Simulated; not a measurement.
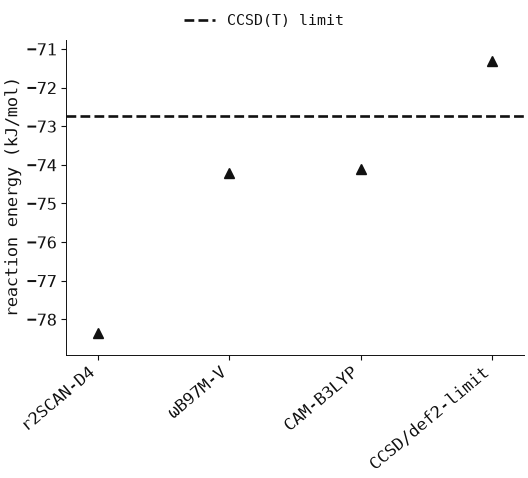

Electronic reaction energy of CH₅BBrN (CB(N)Br) + HCl (Cl) → BNH₂BrCl (NB(Cl)Br) + CH₄ (C) (SMILES in brackets) at several levels (functionals in def2-TZVPP unless a basis is named), isolated molecules at PBE0-D4 triple-zeta geometries, minima by their frequencies, no zero-point or thermal terms. The line is frozen-core CCSD(T) at the basis limit (MP2 extrapolated from triple and quadruple zeta, plus CCSD(T) less MP2 in a smaller set). No dispersion term is added to CAM-B3LYP.

**What range do the values span, the line included?**

From −78.4 kJ/mol (r2SCAN-D4) to −71.3 kJ/mol (CCSD/def2-limit).

**What do zero-point energy and temperature add?**

Zero-point change 5.9 kJ/mol; at 298.15 K and 1 bar the CCSD(T) limit plus thermal terms gives an enthalpy of reaction of −67.4 and a free energy of −65.3 kJ/mol (harmonic PBE0-D4 modes, ideal gas).

Known limits of this run: no scalar relativity up to krypton; outer-core shells are correlated without core-valence functions, which makes the correlated values less sure.
